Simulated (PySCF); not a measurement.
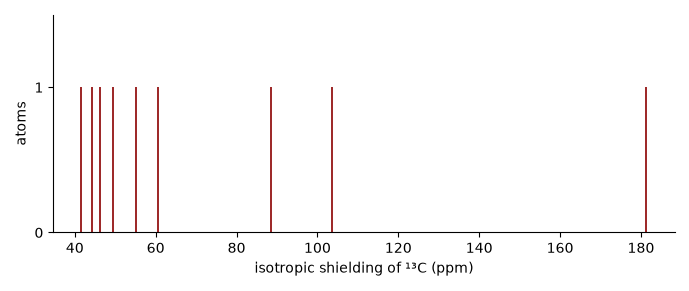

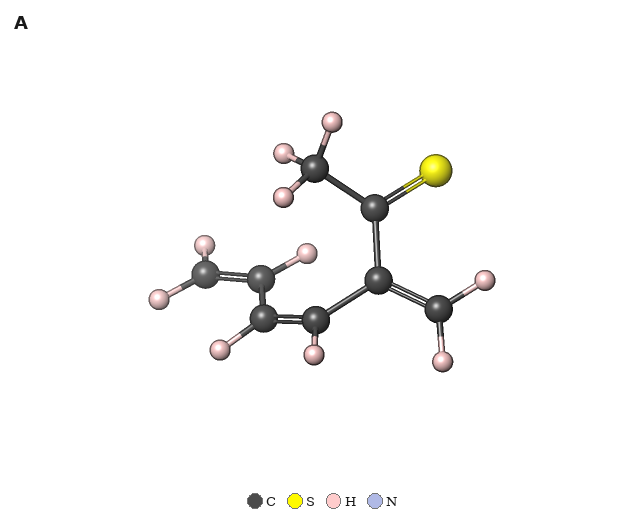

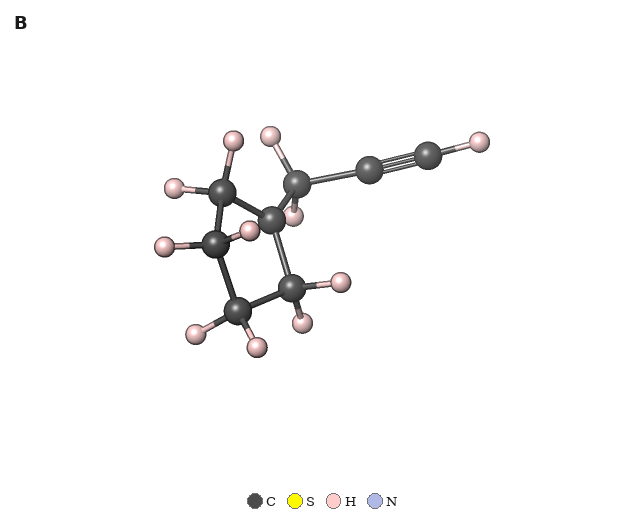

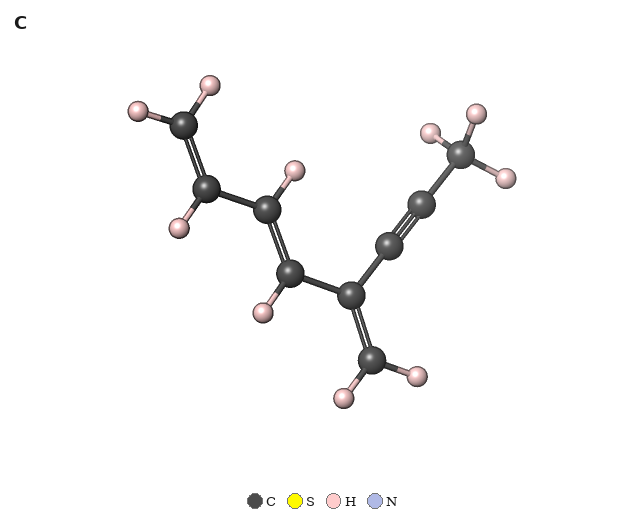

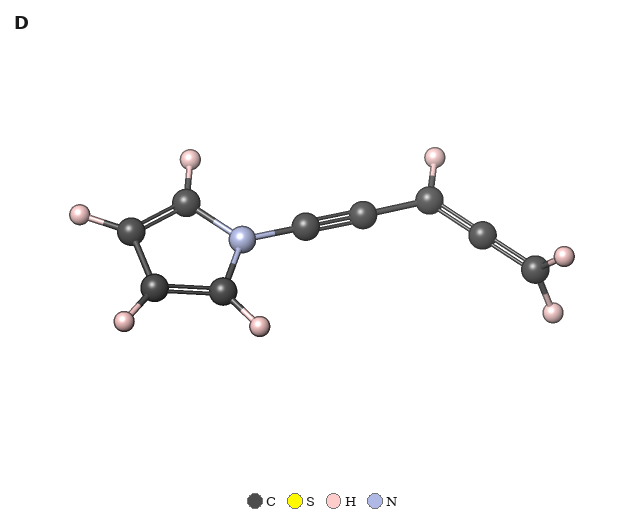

The sticks are computed shieldings of one of the molecules, for one fixed geometry (GFN2-xTB) with near-equal lines merged to their mean. Low shielding means a high chemical shift. Method: GIAO PBE0/pcSseg-1 NMR shielding, non-relativistic, gas phase (PySCF 2.14.0).

Which molecule gives this pattern?

C, `C=C/C=C/C(=C)C#CC`. Its 9 C atoms give lines at 41.6, 44.3, 46.3, 49.5, 55.2, 60.5, 88.5, 103.5, 181.3 ppm.

Run times: 4 timed runs behind this (PBE0/pcSseg-1 NMR shielding; inputs of 17 to 19 atoms) needed 49 to 73 s of wall time each, on one thread of Arm Neoverse N1. The hosts were shared, so the times are rough.
